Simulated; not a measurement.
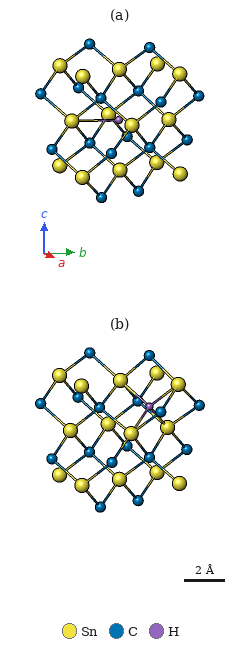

The structure of a defect cell of composition Sn32C32H (cell charge −1) before (top) and after (bottom) a relaxation, at one scale.

A ball-and-stick model of the atoms within 5.0 Å of the atom that moves most (axes of the cell of the calculation (origin shifted)), seen slightly off an axis.

Theory: DFT, PBEsol, PAW, plane waves. (plane-wave cutoff 420 eV; k-point mesh 1 × 1 × 1; mesh shifted by (0.25, 0.25, 0.25); no spin polarisation; atoms relaxed in a fixed cell; force threshold 0.03 eV/Å; at most 80 steps)

Summarise the run.

After 12 geometry steps the energy has fallen by 2.402 eV per cell of the calculation. Largest force component: 1.6 eV/Å at the start, 0.017 eV/Å at the end. The largest move is that of the H atom, 2.17 Å along [1 1 1]. By element the largest moves are H 2.17 Å, Sn 0.12 Å, C 0.11 Å. The lattice vectors keep their values. Near-neighbour distances that change, for instance: H–Sn 4.400 → 2.104 Å, H–Sn 2.442 → 4.184 Å, H–Sn 2.570 → 2.108 Å, H–Sn 2.495 → 2.109 Å. New near contacts form, among them: H–Sn (4.40 → 2.10 Å). Among the angles between lasting bonds that change: C–Sn–C 112.0° → 106.3°, Sn–C–Sn 108.7° → 103.4°, Sn–C–Sn 108.5° → 103.4°. The run took 9.8 s on 1 × NVIDIA GB200 with 8 threads of Arm Neoverse-V2, peak memory 1.9 GiB.

Limits of the set-up: the cell is charged, on a uniform background, and energies carry no finite-size correction.
